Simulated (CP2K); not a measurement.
**BH2O (SMILES [BH]O): PM3**

Aim: the vertical ionisation energy of BH2O at PM3, from 2 runs. 

The results are computed with CP2K 2026.2.

5 further runs of the same task are left out: 1 that didn't finish, 4 set aside as unsound or not needed.

## (1) The structure to begin with

BH2O: 4 atoms, total charge 0, spin state doublet. As SMILES, `[BH]O`. The shape is that of a PBE0-D4/def2-TZVP optimisation.

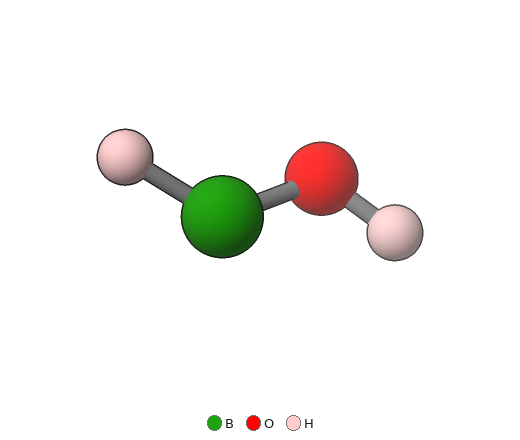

Viewed from a chosen angle; boron green, oxygen red, hydrogen pink.

## (2) The energy at PM3

qs.inp

```
&GLOBAL
 PROJECT qs
 RUN_TYPE ENERGY
 PRINT_LEVEL MEDIUM
&END GLOBAL

&FORCE_EVAL
 METHOD Quickstep
 &DFT
  MULTIPLICITY 2
  UKS T
  &QS
   METHOD PM3
   EPS_DEFAULT 1.0E-10
   &SE
    &COULOMB
     CUTOFF [angstrom] 50
     RC_RANGE [angstrom] 0
    &END COULOMB
    &EXCHANGE
     CUTOFF [angstrom] 50
     RC_RANGE [angstrom] 0
    &END EXCHANGE
   &END SE
  &END QS
  &POISSON
   PERIODIC NONE
   POISSON_SOLVER ANALYTIC
  &END POISSON
  &SCF
   SCF_GUESS ATOMIC
   EPS_SCF 1.0E-07
   MAX_SCF 30
   &OT
    MINIMIZER DIIS
    PRECONDITIONER FULL_ALL
   &END OT
   &OUTER_SCF
    EPS_SCF 1.0E-07
    MAX_SCF 10
   &END OUTER_SCF
  &END SCF
  &PRINT
   &MOMENTS
    PERIODIC F
    REFERENCE COM
    MAX_MOMENT 1
   &END MOMENTS
   &MO_CUBES
    NLUMO 5
    NHOMO -1
    WRITE_CUBE F
   &END MO_CUBES
   &HIRSHFELD OFF
   &END HIRSHFELD
  &END PRINT
 &END DFT
 &SUBSYS
  &CELL
   ABC 12.1 11.9 11
   PERIODIC NONE
  &END CELL
  &COORD
   B      6.072950     5.524100     5.868300
   O      6.198750     6.554100     5.031400
   H      5.014850     4.977200     6.020300
   H      7.085150     6.922800     4.979700
  &END COORD
 &END SUBSYS
&END FORCE_EVAL
```

The run is started by

```console
$ OMP_NUM_THREADS=1 cp2k.psmp qs.inp > qs.out
```

The log of the run:

```text
CP2K| version string:                                       CP2K version 2026.2
[...]
 GLOBAL| Method name                                                        CP2K
[...]
 GLOBAL| Run type                                                         ENERGY
[...]
                             - Atoms:                                          4
[...]
                             - Spherical basis functions:                     10
[...]
 Number of electrons:                                                          6
[...]
     1 OT DIIS     0.15E+00    0.0     0.17530351       -12.5148878777 -1.25E+01
[...]
     7 OT DIIS     0.15E+00    0.0     0.00000010       -14.0300506213 -4.45E-12
  *** SCF run converged in     7 steps ***
  Core-core repulsion energy [eV]:                            304.31715899123031
  Core Hamiltonian energy [eV]:                              -617.70695651083258
  Two-electron integral energy [eV]:                         -136.77459092604806
  Electronic energy [eV]:                                    -686.09425197385656
  Total energy [eV]:                                         -381.77709298262624
  Atomic reference energy [eV]:                               380.58462521896763
  Heat of formation [kcal/mol]:                               -27.49896208058403
[...]
 SE_DIPOLE| Moment [Debye]         -1.67122726      -0.16937481      -0.34885266
 SE_DIPOLE| Derivative [a.u.]       0.00000000       0.00000000       0.00000000
 *** WARNING in qs_scf_post_se.F:140 :: Printing of MO cube files not ***
 *** implemented for Semi-Empirical method.                           ***
 ENERGY| Total FORCE_EVAL ( QS ) energy [hartree]            -14.030050621282205
[...]
```

Run time: 0.79 s. Hardware: 1 thread of Arm Neoverse V1, shared host.

## (3) The singlet cation at the same level

qs.inp

```
&GLOBAL
   PROJECT_NAME qs
   RUN_TYPE ENERGY
   PRINT_LEVEL MEDIUM
&END GLOBAL
&FORCE_EVAL
   METHOD QS
   &DFT
      CHARGE 1
      &QS
         METHOD PM3
         EPS_DEFAULT 1.0E-10
         &SE
            &COULOMB
               CUTOFF [angstrom] 50
               RC_RANGE [angstrom] 0
            &END COULOMB
            &EXCHANGE
               CUTOFF [angstrom] 50
               RC_RANGE [angstrom] 0
            &END EXCHANGE
         &END SE
      &END QS
      &POISSON
         PERIODIC NONE
         POISSON_SOLVER ANALYTIC
      &END POISSON
      &SCF
         SCF_GUESS ATOMIC
         EPS_SCF 1.0E-07
         MAX_SCF 30
         &OT
            MINIMIZER DIIS
            PRECONDITIONER FULL_ALL
         &END OT
         &OUTER_SCF
            EPS_SCF 1.0E-07
            MAX_SCF 10
         &END OUTER_SCF
      &END SCF
      &PRINT
         &MOMENTS
            PERIODIC F
            REFERENCE COM
            MAX_MOMENT 1
         &END MOMENTS
         &MO_CUBES
            NLUMO 5
            NHOMO -1
            WRITE_CUBE F
         &END MO_CUBES
         &HIRSHFELD OFF
         &END HIRSHFELD
      &END PRINT
   &END DFT
   &SUBSYS
      &CELL
         ABC 12.1 11.9 11
         PERIODIC NONE
      &END CELL
      &COORD
         B      6.072950     5.524100     5.868300
         O      6.198750     6.554100     5.031400
         H      5.014850     4.977200     6.020300
         H      7.085150     6.922800     4.979700
      &END COORD
   &END SUBSYS
&END FORCE_EVAL
```

The run is started by

```console
$ OMP_NUM_THREADS=1 cp2k.psmp qs.inp > qs.out
```

The log of the run:

```text
CP2K| version string:                                       CP2K version 2026.2
[...]
 GLOBAL| Method name                                                        CP2K
[...]
 GLOBAL| Run type                                                         ENERGY
[...]
                             - Atoms:                                          4
[...]
                             - Spherical basis functions:                     10
[...]
 Number of electrons:                                                         10
[...]
     1 OT DIIS     0.15E+00    0.0     0.37634404       -12.2548127172 -1.23E+01
[...]
    22 OT DIIS     0.15E+00    0.0     0.00000006       -13.7510809348 -1.17E-13
  *** SCF run converged in    22 steps ***
  Core-core repulsion energy [eV]:                            304.31715899123031
  Core Hamiltonian energy [eV]:                              -596.17178089133836
  Two-electron integral energy [eV]:                         -164.66263972112247
  Electronic energy [eV]:                                    -678.50310075189952
  Total energy [eV]:                                         -374.18594176066927
  Atomic reference energy [eV]:                               380.58462521896763
  Heat of formation [kcal/mol]:                               147.55715764219650
[...]
 SE_DIPOLE| Moment [Debye]         -2.22528897       2.55112461      -2.82053898
 SE_DIPOLE| Derivative [a.u.]       0.00000000       0.00000000       0.00000000
 *** WARNING in qs_scf_post_se.F:140 :: Printing of MO cube files not ***
 *** implemented for Semi-Empirical method.                           ***
 ENERGY| Total FORCE_EVAL ( QS ) energy [hartree]            -13.751080934846065
[...]
```

Wall time 0.42 s (1 thread of Arm Neoverse V1, shared host).

## (4) Outcome

Level: PM3.

```
                                          quantity           value
                        doublet BH2O: total energy    -14.03005 Eh
                       doublet BH2O: dipole moment          1.72 D
                   doublet BH2O: heat of formation  -27.5 kcal/mol
                      singlet cation: total energy    -13.75108 Eh
                 singlet cation: heat of formation  147.6 kcal/mol
vertical ionisation energy (to the singlet cation)        7.591 eV
```

**Reading.** The vertical ionisation energy comes to 7.59 eV (732 kJ/mol). Only the singlet of the ionised species was computed; a triplet could lie lower.
